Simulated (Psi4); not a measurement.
# HO2 (hydroperoxy) at 3 levels

Aim: a comparison of 3 runs (UHF/pcseg-1, ROCC3/cc-pVDZ-DK) of HO2 (hydroperoxy). 

Program for the calculation: Psi4 1.11.

## Step 1: The molecule

HO2 has 3 atoms, charge 0, and is taken as a doublet. As SMILES, `[O]O`. The shape is that of a GFN2-xTB optimisation.

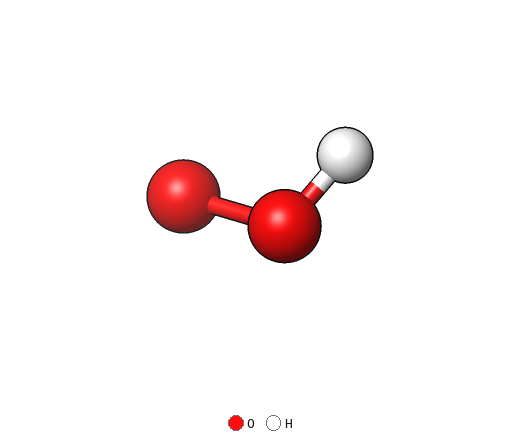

Viewed from a chosen angle; oxygen red, hydrogen white.

## Step 2: Energy and gradient at UHF/pcseg-1 (run 1)

The input, calc.inp:

```
memory 1600 MB

molecule molecule1 {
  0 2
  O     -0.366460     0.947510    -0.094170
  O     -0.239810    -0.346560    -0.168450
  H      0.606270    -0.600950     0.262620
  units angstrom
  symmetry c1
  no_reorient
  no_com
}

set basis pcseg-1
set reference uhf
set puream true
set e_convergence 1e-09
set d_convergence 1e-08
set scf_type pk
set maxiter 200

e_tot, wfn = gradient('hf', return_wfn=True)
```

Started as:

```console
psi4 calc.inp calc.out -n 1
```

calc.out:

```text
[...]
  Running in c1 symmetry.
[...]
  Nuclear repulsion =   32.582963967760712
[...]
  Multiplicity = 2
[...]
  Nalpha       = 9
  Nbeta        = 8
[...]
    Number of basis functions: 33
[...]
   @UHF iter   1:  -150.06943973192506   -6.88455e-01   8.86958e-03 DIIS/ADIIS
[...]
   @UHF iter  16:  -150.12969145840128   -1.56319e-12   7.64608e-09 DIIS
[...]
   @S^2 Observed:                7.598240547E-01
[...]
  @UHF Final Energy:  -150.12969145840128
   => Energetics <=
    Nuclear Repulsion Energy =             32.5829639677607119
    One-Electron Energy =                -271.6252860691325850
    Two-Electron Energy =                  88.9126306429705835
    Total Energy =                       -150.1296914584012825
  UHF NO Occupations:
  HONO-2 :    7  A 1.9982545
  HONO-1 :    8  A 1.9976594
[...]
 Multipole Moments:
 ------------------------------------------------------------------------------------
     Multipole            Electronic (a.u.)      Nuclear  (a.u.)        Total (a.u.)
 ------------------------------------------------------------------------------------
 L = 1.  Multiply by 2.5417464519 to convert [e a0] to [Debye]
 Dipole X            :          8.7068786           -8.0197898            0.6870888
 Dipole Y            :         -8.3162056            7.9494164           -0.3667892
 Dipole Z            :          3.8063196           -3.4739591            0.3323604
 Magnitude           :                                                    0.8468109
[...]
  -Total Gradient:
     Atom            X                  Y                   Z
    ------   -----------------  -----------------  -----------------
       1       -0.003664966635    -0.001409482970    -0.002144819484
       2       -0.021338921952     0.014743873744    -0.009951616432
       3        0.025003888587    -0.013334390775     0.012096435915
[...]
```

Run time: 1.9 s. Hardware: 1 thread of AMD EPYC 7B13 (Zen 3), shared host; peak memory 0.19 GiB.

## Step 3: The energy at ROCC3/cc-pVDZ-DK (run 2)

The input, job.in:

```
memory 1600 mb

molecule {
  0 2
  O     -0.366460     0.947510    -0.094170
  O     -0.239810    -0.346560    -0.168450
  H      0.606270    -0.600950     0.262620
}

set {
  basis cc-pVDZ-DK
  reference rohf
  freeze_core true
  scf_type pk
}

result, w = energy('cc3', return_wfn=True)
print_variables()
```

Started as:

```console
psi4 -i job.in -o job.out -n 1
```

job.out:

```text
[...]
  Running in cs symmetry.
[...]
  Nuclear repulsion =   32.582963967760712
[...]
  Multiplicity = 2
[...]
  Nalpha       = 9
  Nbeta        = 8
[...]
    Number of basis functions: 33
[...]
   @ROHF iter   1:  -150.11572565869741   -7.10362e-01   8.26597e-03 DIIS
[...]
   @ROHF iter  13:  -150.17238948124250   -2.10321e-12   7.51870e-09 DIIS
[...]
    Orbital Energies [Eh]
    ---------------------
    Doubly Occupied:
       1Ap   -20.652877     2Ap   -20.652292     3Ap    -1.553270
       4Ap    -1.146512     5Ap    -0.758953     6Ap    -0.660768
       1App   -0.624315     7Ap    -0.490606
    Singly Occupied:
       2App   -0.200858
[...]
  @ROHF Final Energy:  -150.17238948124250
   => Energetics <=
    Nuclear Repulsion Energy =             32.5829639677607119
    One-Electron Energy =                -271.8614464716527550
    Two-Electron Energy =                  89.1060930226495174
    Total Energy =                       -150.1723894812425328
[...]
 Multipole Moments:
 ------------------------------------------------------------------------------------
     Multipole            Electronic (a.u.)      Nuclear  (a.u.)        Total (a.u.)
 ------------------------------------------------------------------------------------
 L = 1.  Multiply by 2.5417464519 to convert [e a0] to [Debye]
 Dipole X            :         -0.1559399            0.8968994            0.7409595
 Dipole Y            :          0.4806402           -0.8228382           -0.3421980
 Dipole Z            :          0.0000000            0.0000000            0.0000000
 Magnitude           :                                                    0.8161620
[...]
      * MP2 total energy                      = -150.520966481519991
[...]
```

Run time: 32 s. Hardware: 1 thread of AMD EPYC 7B13 (Zen 3), shared host; peak memory 0.18 GiB.

## Step 4: A single-point energy at ROCC3/cc-pVDZ-DK (sfX2C) (run 3)

The input, job.json:

```json
{
 "schema_name": "qcschema_input",
 "schema_version": 1,
 "molecule": {
  "schema_name": "qcschema_molecule",
  "schema_version": 2,
  "symbols": ["O", "O", "H"],
  "geometry": [-0.69250904, 1.7905344, -0.17795551, -0.45317522, -0.65490349, -0.31832437, 1.14568426, -1.13563091, 0.49627987],
  "molecular_charge": 0,
  "molecular_multiplicity": 2
 },
 "driver": "energy",
 "model": {
  "method": "cc3",
  "basis": "cc-pVDZ-DK"
 },
 "keywords": {
  "reference": "rohf",
  "freeze_core": true,
  "scf_type": "pk",
  "relativistic": "x2c"
 }
}
```

Started as:

```console
psi4 --qcschema job.json -n 1 --memory 1600MB
```

stdout:

```text
[...]
  Running in cs symmetry.
[...]
  Nuclear repulsion =   32.582963938288088
[...]
  Multiplicity = 2
[...]
  Nalpha       = 9
  Nbeta        = 8
[...]
    Number of basis functions: 33
[...]
   @ROHF iter   1:  -150.22820189876396   -7.12313e-01   8.26192e-03 DIIS
[...]
   @ROHF iter  13:  -150.28492549841579   -1.98952e-12   7.59203e-09 DIIS
[...]
    Orbital Energies [Eh]
    ---------------------
    Doubly Occupied:
       1Ap   -20.675160     2Ap   -20.674459     3Ap    -1.554746
       4Ap    -1.148300     5Ap    -0.758756     6Ap    -0.660519
       1App   -0.623994     7Ap    -0.490533
    Singly Occupied:
       2App   -0.200710
[...]
  @ROHF Final Energy:  -150.28492549841579
   => Energetics <=
    Nuclear Repulsion Energy =             32.5829639382880885
    One-Electron Energy =                -271.9927202679285756
    Two-Electron Energy =                  89.1248308312246991
    Total Energy =                       -150.2849254984157881
[...]
 Multipole Moments:
 ------------------------------------------------------------------------------------
     Multipole            Electronic (a.u.)      Nuclear  (a.u.)        Total (a.u.)
 ------------------------------------------------------------------------------------
 L = 1.  Multiply by 2.5417464519 to convert [e a0] to [Debye]
 Dipole X            :         -0.1568592            0.8968994            0.7400402
 Dipole Y            :          0.4816773           -0.8228382           -0.3411609
 Dipole Z            :          0.0000000            0.0000000            0.0000000
 Magnitude           :                                                    0.8148928
[...]
      * MP2 total energy                      = -150.633576314193533
[...]
```

The result, in JSON:

```text
{
 "driver": "energy",
 "model": {
  "method": "cc3",
  "basis": "cc-pVDZ-DK"
 },
 "success": true,
 "return_result": -150.66155117246586,
 "properties": {
  "calcinfo_nbasis": 33,
  "calcinfo_nmo": 33,
  "calcinfo_nalpha": 9,
  "calcinfo_nbeta": 8,
  "calcinfo_natom": 3,
  "nuclear_repulsion_energy": 32.58296393828809,
  "return_energy": -150.66155117246586,
  "scf_one_electron_energy": -271.9927202679286,
  "scf_two_electron_energy": 89.1248308312247,
  "scf_dipole_moment": [0.7400401903288052, -0.3411609079646226, 0.0],
  "scf_total_energy": -150.2849254984158,
  "scf_iterations": 13,
  "mp2_same_spin_correlation_energy": -0.09100626617369914,
  "mp2_opposite_spin_correlation_energy": -0.25383714161641663,
  "mp2_singles_energy": -0.003807407987532694,
  "mp2_doubles_energy": -0.3448434077901158,
  "mp2_correlation_energy": -0.34865081577764845,
  "mp2_total_energy": -150.63357631419353
 }
}
```

It took 30 s on 1 thread of AMD EPYC 7B13 (Zen 3), shared host; peak memory 0.19 GiB.

## Step 5: All runs side by side

| run | level | task | frozen core orbitals | energy (Eh) | wall time |
| --- | --- | --- | --- | --- | --- |
| 1 | UHF/pcseg-1 | gradient | 0 | -150.129691 | 1.9 s |
| 2 | ROCC3/cc-pVDZ-DK | energy | 2 | -150.548911 | 32 s |
| 3 | ROCC3/cc-pVDZ-DK (sfX2C) | energy | 2 | -150.661551 | 30 s |

## Step 6: Outcome

| quantity | value |
| --- | --- |
| run 3: ground-state or mean-field energy | -150.66155 Eh |
| run 3: correlation energy (2 core orbitals frozen) | -376.6 mEh |
| run 3: T1 diagnostic | 0.048 |

What this shows: In runs 2, 3 the T1 diagnostic is large, so a single reference may not serve. In run 2 relativity is left out where basis or elements ask for it. All runs together took 64 s, the longest 32 s.
